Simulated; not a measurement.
**Molecular dynamics of CH10AlN3 (part 1 of 3)**

System: CH10AlN3.
Method: UKS BLYP/def2-SVP.

It belongs to a series of runs on one base structure; here: dynamics from the highest image of the converged band. Figures and captions count atoms from 1; the log counts them from 0 in places.

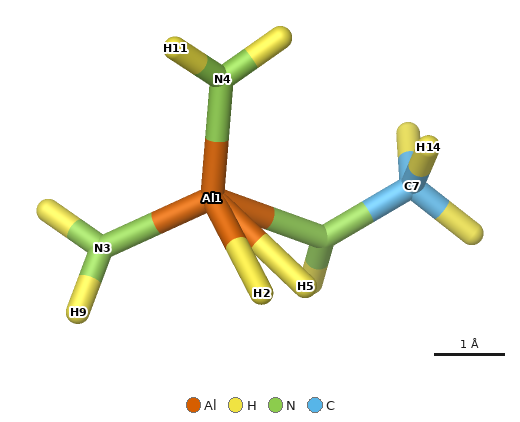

Figure 1. The input geometry (stick view, seen at a tilt; atoms are numbered from 1 in the order of the input). Sticks mark near contacts. Bond lengths as drawn: Al–H 1.86 to 1.87 Å, Al–N 1.80 to 1.94 Å, C–H 1.11 Å, C–N 1.47 Å and H–N 1.02 to 1.03 Å.

The input
```yaml
crystal:
  periodic: [false, false, false]
  atoms:
    - { symbol: Al, position_ang: [0.089988, -0.880057, 0.043415] }
    - { symbol: H, position_ang: [1.418942, -0.622725, -1.2468] }
    - { symbol: "N", position_ang: [-0.786514, -2.29664, -0.637798] }
    - { symbol: "N", position_ang: [0.560767, -0.789824, 1.776459] }
    - { symbol: H, position_ang: [0.836451, 0.212012, -1.258053] }
    - { symbol: "N", position_ang: [-0.295056, 0.868283, -0.694613] }
    - { symbol: C, position_ang: [-0.146203, 2.177069, -0.03921] }
    - { symbol: H, position_ang: [-1.453642, -2.863358, -0.107566] }
    - { symbol: H, position_ang: [-0.538523, -2.781329, -1.503696] }
    - { symbol: H, position_ang: [0.70095, 0.070379, 2.312428] }
    - { symbol: H, position_ang: [0.939292, -1.581137, 2.30369] }
    - { symbol: H, position_ang: [-1.051722, 0.877092, -1.393267] }
    - { symbol: H, position_ang: [-1.001623, 2.426103, 0.629549] }
    - { symbol: H, position_ang: [0.76909, 2.177985, 0.58821] }
    - { symbol: H, position_ang: [-0.042299, 3.006148, -0.772747] }
magnetization:
  spin_polarized: true
basis:
  gaussian: { orbitals: def2-SVP }
hamiltonian:
  xc: blyp
md:
  timestep: 0.5
  n_steps: 200
  ensemble: nve
  temperature: 100.0
  initial_velocities: maxwell_boltzmann
  seed: 11076
```

Machine: 4 threads of Arm Neoverse N1, 16 GiB of memory available, shared host.

Command:
```bash
dft run input.yaml --threads 4 --pin off --max-ram 5120MiB --backend cpu --events-out ev --progress --plain --runs-dir out
```

Output
```
Engine: dft, aarch64-unknown-linux-gnu
Functional definition: BLYP
  parameter beta = 0.0042
  parameter a = 0.04918
  parameter b = 0.132
  parameter c = 0.2533
  parameter d = 0.349
  exchange = b88_x(beta = beta)
  correlation = lyp_c(a = a, b = b, c = c, d = d)
1447 factors; their error is unknown
mean field evaluation 1: about -12232.7498 eV, gradient 7.9e1 eV
mean field evaluation 2: about -12145.6148 eV, gradient 1.4e2 eV
mean field evaluation 4: about -12258.5948 eV, gradient 1.2e1 eV
mean field evaluation 8: about -12259.2169 eV, gradient 2.8e-1 eV
mean field evaluation 16: about -12259.1443 eV, gradient 2.5e-4 eV
mean field -12259.14433476 eV, -450.5152447558 hartree, gradient 1.5e-5 eV, S^2 0.000000; 0 other end points of the search recorded, 0 dependent functions left out
the calculation of the forces begins
reference -12259.14472221 eV, -450.5152589945 hartree; 25, 25 occupied and 99, 99 virtual orbitals, 1447 factors
md step     0: t =     0.00 fs  T =   100.0 K  F+E_penalty+E_count = -12259.14433476 eV  E_kin = 0.168038 eV  conserved = -12258.97629676 eV  (31 SCF iters)
these checks for a lower state are left out or cut short: starts, cluster_reference, orbital_swaps, neighbouring_geometries, increment
1447 factors; their error is unknown
mean field -12259.13963190 eV, -450.5150719291 hartree, gradient 1.7e-5 eV, S^2 0.000000; 0 other end points of the search recorded, 0 dependent functions left out
the calculation of the forces begins
reference -12259.14001950 eV, -450.5150861732 hartree; 25, 25 occupied and 99, 99 virtual orbitals, 1447 factors
md step     1: t =     0.50 fs  T =    97.2 K  F+E_penalty+E_count = -12259.13963190 eV  E_kin = 0.163408 eV  conserved = -12258.97622440 eV  (32 SCF iters)
[... from here on the SCF iterations and repeated set-up lines of each step are left out, up to the last step ...]
md step     2: t =     1.00 fs  T =    89.9 K  F+E_penalty+E_count = -12259.12697735 eV  E_kin = 0.150989 eV  conserved = -12258.97598808 eV  (32 SCF iters)
md step     3: t =     1.50 fs  T =    80.0 K  F+E_penalty+E_count = -12259.11010896 eV  E_kin = 0.134431 eV  conserved = -12258.97567793 eV  (32 SCF iters)
md step     4: t =     2.00 fs  T =    70.5 K  F+E_penalty+E_count = -12259.09386183 eV  E_kin = 0.118432 eV  conserved = -12258.97543026 eV  (32 SCF iters)
md step     5: t =     2.50 fs  T =    63.5 K  F+E_penalty+E_count = -12259.08207865 eV  E_kin = 0.106724 eV  conserved = -12258.97535476 eV  (32 SCF iters)
md step     6: t =     3.00 fs  T =    59.8 K  F+E_penalty+E_count = -12259.07594336 eV  E_kin = 0.100475 eV  conserved = -12258.97546884 eV  (33 SCF iters)
md step     7: t =     3.50 fs  T =    58.3 K  F+E_penalty+E_count = -12259.07371853 eV  E_kin = 0.098030 eV  conserved = -12258.97568830 eV  (33 SCF iters)
md step     8: t =     4.00 fs  T =    57.2 K  F+E_penalty+E_count = -12259.07201026 eV  E_kin = 0.096126 eV  conserved = -12258.97588443 eV  (32 SCF iters)
md step     9: t =     4.50 fs  T =    54.6 K  F+E_penalty+E_count = -12259.06772949 eV  E_kin = 0.091771 eV  conserved = -12258.97595800 eV  (32 SCF iters)
md step    10: t =     5.00 fs  T =    49.8 K  F+E_penalty+E_count = -12259.05964293 eV  E_kin = 0.083763 eV  conserved = -12258.97588037 eV  (32 SCF iters)
md step    11: t =     5.50 fs  T =    43.5 K  F+E_penalty+E_count = -12259.04886523 eV  E_kin = 0.073176 eV  conserved = -12258.97568915 eV  (33 SCF iters)
md step    12: t =     6.00 fs  T =    37.4 K  F+E_penalty+E_count = -12259.03831403 eV  E_kin = 0.062855 eV  conserved = -12258.97545912 eV  (34 SCF iters)
md step    13: t =     6.50 fs  T =    33.5 K  F+E_penalty+E_count = -12259.03155700 eV  E_kin = 0.056287 eV  conserved = -12258.97526976 eV  (27 SCF iters)
md step    14: t =     7.00 fs  T =    33.5 K  F+E_penalty+E_count = -12259.03155171 eV  E_kin = 0.056369 eV  conserved = -12258.97518274 eV  (26 SCF iters)
md step    15: t =     7.50 fs  T =    38.3 K  F+E_penalty+E_count = -12259.03965923 eV  E_kin = 0.064432 eV  conserved = -12258.97522753 eV  (26 SCF iters)
md step    16: t =     8.00 fs  T =    47.5 K  F+E_penalty+E_count = -12259.05516994 eV  E_kin = 0.079775 eV  conserved = -12258.97539509 eV  (33 SCF iters)
md step    17: t =     8.50 fs  T =    59.4 K  F+E_penalty+E_count = -12259.07545267 eV  E_kin = 0.099815 eV  conserved = -12258.97563773 eV  (32 SCF iters)
md step    18: t =     9.00 fs  T =    71.9 K  F+E_penalty+E_count = -12259.09672405 eV  E_kin = 0.120847 eV  conserved = -12258.97587734 eV  (32 SCF iters)
md step    19: t =     9.50 fs  T =    82.9 K  F+E_penalty+E_count = -12259.11529021 eV  E_kin = 0.139265 eV  conserved = -12258.97602539 eV  (32 SCF iters)
md step    20: t =    10.00 fs  T =    91.0 K  F+E_penalty+E_count = -12259.12892802 eV  E_kin = 0.152913 eV  conserved = -12258.97601541 eV  (32 SCF iters)
md step    21: t =    10.50 fs  T =    96.4 K  F+E_penalty+E_count = -12259.13788997 eV  E_kin = 0.162050 eV  conserved = -12258.97583968 eV  (32 SCF iters)
md step    22: t =    11.00 fs  T =   100.8 K  F+E_penalty+E_count = -12259.14498076 eV  E_kin = 0.169412 eV  conserved = -12258.97556839 eV  (33 SCF iters)
md step    23: t =    11.50 fs  T =   106.6 K  F+E_penalty+E_count = -12259.15444795 eV  E_kin = 0.179121 eV  conserved = -12258.97532652 eV  (32 SCF iters)
md step    24: t =    12.00 fs  T =   116.0 K  F+E_penalty+E_count = -12259.17007047 eV  E_kin = 0.194842 eV  conserved = -12258.97522803 eV  (32 SCF iters)
md step    25: t =    12.50 fs  T =   129.8 K  F+E_penalty+E_count = -12259.19344045 eV  E_kin = 0.218132 eV  conserved = -12258.97530796 eV  (32 SCF iters)
md step    26: t =    13.00 fs  T =   147.5 K  F+E_penalty+E_count = -12259.22343675 eV  E_kin = 0.247928 eV  conserved = -12258.97550900 eV  (32 SCF iters)
md step    27: t =    13.50 fs  T =   167.4 K  F+E_penalty+E_count = -12259.25710823 eV  E_kin = 0.281378 eV  conserved = -12258.97572982 eV  (31 SCF iters)
md step    28: t =    14.00 fs  T =   187.7 K  F+E_penalty+E_count = -12259.29124292 eV  E_kin = 0.315343 eV  conserved = -12258.97589996 eV  (31 SCF iters)
md step    29: t =    14.50 fs  T =   206.8 K  F+E_penalty+E_count = -12259.32352795 eV  E_kin = 0.347506 eV  conserved = -12258.97602215 eV  (31 SCF iters)
md step    30: t =    15.00 fs  T =   224.0 K  F+E_penalty+E_count = -12259.35264163 eV  E_kin = 0.376481 eV  conserved = -12258.97616111 eV  (31 SCF iters)
md step    31: t =    15.50 fs  T =   238.7 K  F+E_penalty+E_count = -12259.37742366 eV  E_kin = 0.401041 eV  conserved = -12258.97638264 eV  (31 SCF iters)
md step    32: t =    16.00 fs  T =   249.6 K  F+E_penalty+E_count = -12259.39601815 eV  E_kin = 0.419357 eV  conserved = -12258.97666103 eV  (31 SCF iters)
md step    33: t =    16.50 fs  T =   255.6 K  F+E_penalty+E_count = -12259.40629515 eV  E_kin = 0.429485 eV  conserved = -12258.97681042 eV  (31 SCF iters)
md step    34: t =    17.00 fs  T =   257.0 K  F+E_penalty+E_count = -12259.40844363 eV  E_kin = 0.431901 eV  conserved = -12258.97654285 eV  (31 SCF iters)
md step    35: t =    17.50 fs  T =   257.6 K  F+E_penalty+E_count = -12259.40869131 eV  E_kin = 0.432934 eV  conserved = -12258.97575681 eV  (31 SCF iters)
md step    36: t =    18.00 fs  T =   264.9 K  F+E_penalty+E_count = -12259.42000660 eV  E_kin = 0.445120 eV  conserved = -12258.97488678 eV  (31 SCF iters)
md step    37: t =    18.50 fs  T =   286.0 K  F+E_penalty+E_count = -12259.45536394 eV  E_kin = 0.480611 eV  conserved = -12258.97475331 eV  (31 SCF iters)
md step    38: t =    19.00 fs  T =   321.7 K  F+E_penalty+E_count = -12259.51630134 eV  E_kin = 0.540568 eV  conserved = -12258.97573346 eV  (32 SCF iters)
md step    39: t =    19.50 fs  T =   363.5 K  F+E_penalty+E_count = -12259.58808688 eV  E_kin = 0.610856 eV  conserved = -12258.97723047 eV  (32 SCF iters)
md step    40: t =    20.00 fs  T =   398.8 K  F+E_penalty+E_count = -12259.64831270 eV  E_kin = 0.670052 eV  conserved = -12258.97826111 eV  (32 SCF iters)
md step    41: t =    20.50 fs  T =   418.1 K  F+E_penalty+E_count = -12259.68099248 eV  E_kin = 0.702637 eV  conserved = -12258.97835579 eV  (32 SCF iters)
md step    42: t =    21.00 fs  T =   420.2 K  F+E_penalty+E_count = -12259.68376674 eV  E_kin = 0.706034 eV  conserved = -12258.97773234 eV  (33 SCF iters)
md step    43: t =    21.50 fs  T =   409.6 K  F+E_penalty+E_count = -12259.66524186 eV  E_kin = 0.688359 eV  conserved = -12258.97688257 eV  (32 SCF iters)
md step    44: t =    22.00 fs  T =   393.8 K  F+E_penalty+E_count = -12259.63793868 eV  E_kin = 0.661761 eV  conserved = -12258.97617772 eV  (32 SCF iters)
md step    45: t =    22.50 fs  T =   379.0 K  F+E_penalty+E_count = -12259.61263654 eV  E_kin = 0.636894 eV  conserved = -12258.97574292 eV  (33 SCF iters)
md step    46: t =    23.00 fs  T =   369.4 K  F+E_penalty+E_count = -12259.59622505 eV  E_kin = 0.620694 eV  conserved = -12258.97553103 eV  (32 SCF iters)
md step    47: t =    23.50 fs  T =   367.0 K  F+E_penalty+E_count = -12259.59217869 eV  E_kin = 0.616726 eV  conserved = -12258.97545235 eV  (32 SCF iters)
md step    48: t =    24.00 fs  T =   372.7 K  F+E_penalty+E_count = -12259.60178754 eV  E_kin = 0.626321 eV  conserved = -12258.97546619 eV  (32 SCF iters)
md step    49: t =    24.50 fs  T =   386.3 K  F+E_penalty+E_count = -12259.62475056 eV  E_kin = 0.649143 eV  conserved = -12258.97560730 eV  (32 SCF iters)
md step    50: t =    25.00 fs  T =   406.3 K  F+E_penalty+E_count = -12259.65870948 eV  E_kin = 0.682753 eV  conserved = -12258.97595665 eV  (32 SCF iters)
md step    51: t =    25.50 fs  T =   429.4 K  F+E_penalty+E_count = -12259.69815774 eV  E_kin = 0.721583 eV  conserved = -12258.97657437 eV  (32 SCF iters)
md step    52: t =    26.00 fs  T =   450.1 K  F+E_penalty+E_count = -12259.73377539 eV  E_kin = 0.756376 eV  conserved = -12258.97739892 eV  (32 SCF iters)
md step    53: t =    26.50 fs  T =   461.5 K  F+E_penalty+E_count = -12259.75371604 eV  E_kin = 0.775579 eV  conserved = -12258.97813698 eV  (32 SCF iters)
md step    54: t =    27.00 fs  T =   458.3 K  F+E_penalty+E_count = -12259.74834156 eV  E_kin = 0.770087 eV  conserved = -12258.97825448 eV  (32 SCF iters)
md step    55: t =    27.50 fs  T =   440.9 K  F+E_penalty+E_count = -12259.71809560 eV  E_kin = 0.740806 eV  conserved = -12258.97728972 eV  (32 SCF iters)
md step    56: t =    28.00 fs  T =   418.9 K  F+E_penalty+E_count = -12259.67945380 eV  E_kin = 0.703935 eV  conserved = -12258.97551872 eV  (32 SCF iters)
md step    57: t =    28.50 fs  T =   407.9 K  F+E_penalty+E_count = -12259.65970455 eV  E_kin = 0.685483 eV  conserved = -12258.97422169 eV  (32 SCF iters)
md step    58: t =    29.00 fs  T =   418.6 K  F+E_penalty+E_count = -12259.67808297 eV  E_kin = 0.703482 eV  conserved = -12258.97460120 eV  (32 SCF iters)
md step    59: t =    29.50 fs  T =   447.9 K  F+E_penalty+E_count = -12259.72896358 eV  E_kin = 0.752628 eV  conserved = -12258.97633528 eV  (32 SCF iters)
md step    60: t =    30.00 fs  T =   481.1 K  F+E_penalty+E_count = -12259.78636774 eV  E_kin = 0.808406 eV  conserved = -12258.97796152 eV  (33 SCF iters)
md step    61: t =    30.50 fs  T =   503.6 K  F+E_penalty+E_count = -12259.82469317 eV  E_kin = 0.846194 eV  conserved = -12258.97849935 eV  (32 SCF iters)
md step    62: t =    31.00 fs  T =   509.2 K  F+E_penalty+E_count = -12259.83365146 eV  E_kin = 0.855597 eV  conserved = -12258.97805431 eV  (32 SCF iters)
md step    63: t =    31.50 fs  T =   500.3 K  F+E_penalty+E_count = -12259.81792191 eV  E_kin = 0.840692 eV  conserved = -12258.97722965 eV  (32 SCF iters)
md step    64: t =    32.00 fs  T =   483.4 K  F+E_penalty+E_count = -12259.78882495 eV  E_kin = 0.812333 eV  conserved = -12258.97649215 eV  (33 SCF iters)
md step    65: t =    32.50 fs  T =   464.9 K  F+E_penalty+E_count = -12259.75722685 eV  E_kin = 0.781231 eV  conserved = -12258.97599607 eV  (32 SCF iters)
md step    66: t =    33.00 fs  T =   449.4 K  F+E_penalty+E_count = -12259.73079549 eV  E_kin = 0.755095 eV  conserved = -12258.97570093 eV  (32 SCF iters)
md step    67: t =    33.50 fs  T =   439.6 K  F+E_penalty+E_count = -12259.71425343 eV  E_kin = 0.738724 eV  conserved = -12258.97552909 eV  (33 SCF iters)
md step    68: t =    34.00 fs  T =   437.3 K  F+E_penalty+E_count = -12259.71034874 eV  E_kin = 0.734890 eV  conserved = -12258.97545845 eV  (32 SCF iters)
md step    69: t =    34.50 fs  T =   443.1 K  F+E_penalty+E_count = -12259.72012194 eV  E_kin = 0.744583 eV  conserved = -12258.97553858 eV  (32 SCF iters)
md step    70: t =    35.00 fs  T =   456.0 K  F+E_penalty+E_count = -12259.74216749 eV  E_kin = 0.766307 eV  conserved = -12258.97586082 eV  (32 SCF iters)
md step    71: t =    35.50 fs  T =   473.0 K  F+E_penalty+E_count = -12259.77135295 eV  E_kin = 0.794857 eV  conserved = -12258.97649607 eV  (33 SCF iters)
md step    72: t =    36.00 fs  T =   488.3 K  F+E_penalty+E_count = -12259.79797182 eV  E_kin = 0.820569 eV  conserved = -12258.97740273 eV  (32 SCF iters)
md step    73: t =    36.50 fs  T =   494.2 K  F+E_penalty+E_count = -12259.80874657 eV  E_kin = 0.830432 eV  conserved = -12258.97831424 eV  (32 SCF iters)
md step    74: t =    37.00 fs  T =   483.6 K  F+E_penalty+E_count = -12259.79125160 eV  E_kin = 0.812557 eV  conserved = -12258.97869500 eV  (32 SCF iters)
md step    75: t =    37.50 fs  T =   454.7 K  F+E_penalty+E_count = -12259.74201537 eV  E_kin = 0.764041 eV  conserved = -12258.97797480 eV  (32 SCF iters)
md step    76: t =    38.00 fs  T =   415.4 K  F+E_penalty+E_count = -12259.67428126 eV  E_kin = 0.698089 eV  conserved = -12258.97619256 eV  (32 SCF iters)
md step    77: t =    38.50 fs  T =   381.9 K  F+E_penalty+E_count = -12259.61617452 eV  E_kin = 0.641699 eV  conserved = -12258.97447552 eV  (32 SCF iters)
md step    78: t =    39.00 fs  T =   368.6 K  F+E_penalty+E_count = -12259.59364270 eV  E_kin = 0.619393 eV  conserved = -12258.97424976 eV  (32 SCF iters)
md step    79: t =    39.50 fs  T =   377.6 K  F+E_penalty+E_count = -12259.61018726 eV  E_kin = 0.634558 eV  conserved = -12258.97562925 eV  (32 SCF iters)
md step    80: t =    40.00 fs  T =   397.5 K  F+E_penalty+E_count = -12259.64519152 eV  E_kin = 0.667890 eV  conserved = -12258.97730139 eV  (32 SCF iters)
md step    81: t =    40.50 fs  T =   413.2 K  F+E_penalty+E_count = -12259.67239702 eV  E_kin = 0.694307 eV  conserved = -12258.97809044 eV  (32 SCF iters)
md step    82: t =    41.00 fs  T =   416.4 K  F+E_penalty+E_count = -12259.67751942 eV  E_kin = 0.699639 eV  conserved = -12258.97788028 eV  (32 SCF iters)
md step    83: t =    41.50 fs  T =   407.1 K  F+E_penalty+E_count = -12259.66127673 eV  E_kin = 0.684089 eV  conserved = -12258.97718724 eV  (32 SCF iters)
md step    84: t =    42.00 fs  T =   390.5 K  F+E_penalty+E_count = -12259.63259862 eV  E_kin = 0.656117 eV  conserved = -12258.97648146 eV  (32 SCF iters)
md step    85: t =    42.50 fs  T =   372.3 K  F+E_penalty+E_count = -12259.60160982 eV  E_kin = 0.625661 eV  conserved = -12258.97594916 eV  (33 SCF iters)
md step    86: t =    43.00 fs  T =   357.6 K  F+E_penalty+E_count = -12259.57642192 eV  E_kin = 0.600837 eV  conserved = -12258.97558443 eV  (33 SCF iters)
md step    87: t =    43.50 fs  T =   349.6 K  F+E_penalty+E_count = -12259.56281431 eV  E_kin = 0.587471 eV  conserved = -12258.97534296 eV  (33 SCF iters)
md step    88: t =    44.00 fs  T =   350.8 K  F+E_penalty+E_count = -12259.56464823 eV  E_kin = 0.589418 eV  conserved = -12258.97523011 eV  (33 SCF iters)
```

Run time: the BLYP/def2-SVP dynamics run behind this (15 atoms in its input) took 12 min on 4 threads of Arm Neoverse N1. The machine was shared with other jobs. The program was a development build.
